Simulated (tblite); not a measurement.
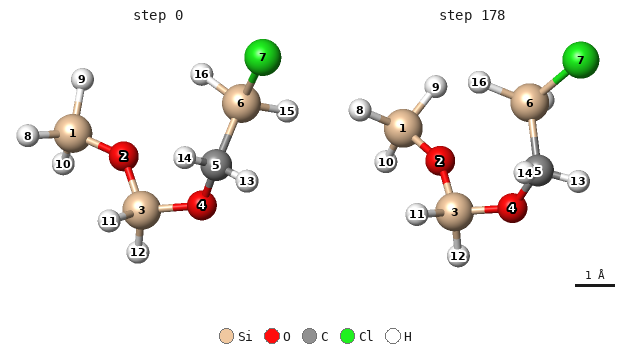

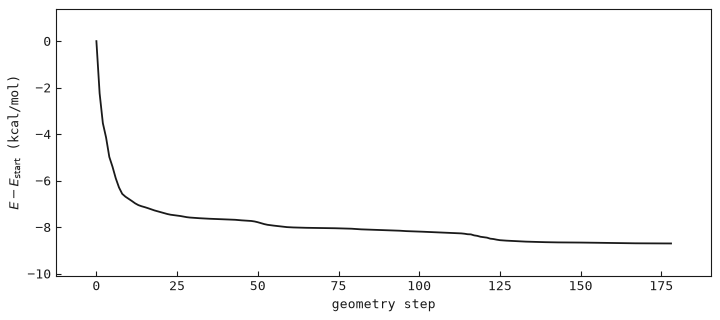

First and last geometry of a relaxation of CH₉ClO₂Si₃, with the history of the run. A ball-and-stick model, seen at a tilt.

The calculation used tblite 0.8.0, GFN2-xTB geometry optimisation, gas phase. 

Read the history and describe the run.

It converged. The atom that moves furthest after the best rigid fit is H15 (1.67 Å). By element the largest moves are H 1.67 Å, Si 0.70 Å, Cl 0.52 Å, O 0.23 Å, C 0.23 Å. Among the contacts that change: Si3–O4 1.669 → 1.607 Å, Si1–O2 1.666 → 1.620 Å, C5–Si6 1.873 → 1.914 Å, Si6–H16 1.497 → 1.459 Å. Among the angles between lasting bonds that change: Si1–O2–Si3 137.8° → 152.2°, Si3–O4–C5 120.1° → 131.7°, O4–Si3–H12 109.2° → 100.4°. Among other motions, groups turn about O4–C5 by about 40°. After 178 geometry steps the energy has fallen by 8.70 kcal/mol.

The GFN2-xTB geometry optimisation behind this (16 atoms in its input) needed 2.9 s on one thread of Intel Xeon Platinum 8259CL, with a peak memory of 0.18 GiB. The host was shared with other jobs.
